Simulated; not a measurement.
System: a free Ac atom, configuration [Rn] 6d1 7s2 (high spin). It is put inside a hard spherical wall of varying radius. The calculation used the in-house radial solver at this level: scalar-relativistic Kohn-Sham, r2SCAN, spin-polarised, spherical densities, finite nucleus. Wanted, and plotted below: the outer orbital energies (spin up), on a scale that is linear within ±10 eV and logarithmic beyond.

The levels rise as the wall closes in: 6d↑ goes from −2.43 eV at 15 bohr to 390.9 eV at 1.5 bohr and passes zero between 10 and 6 bohr. On compression 6d↑ drops below 7s↑ between 6 and 5 bohr; the level of higher l rises less. The fastest to rise is 7d↑ (by 870.6 eV), the slowest 6s↑ (by 260.5 eV): the wall presses hardest on the most extended orbitals.

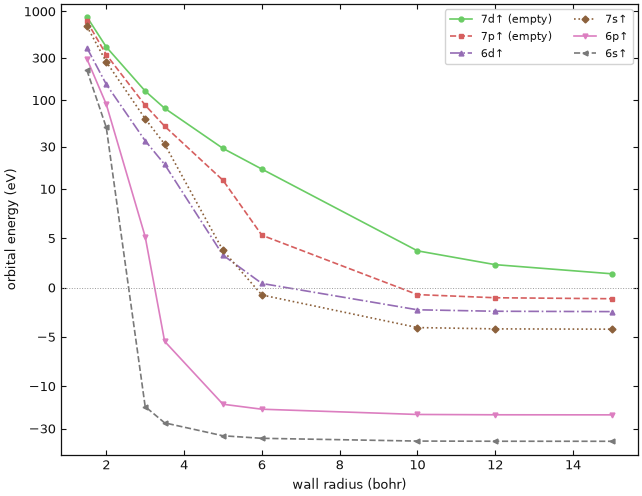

Time and hardware: 9 timed runs behind this took 0.33 to 0.37 s of wall time each (median 0.36 s), on one thread (processor not recorded).
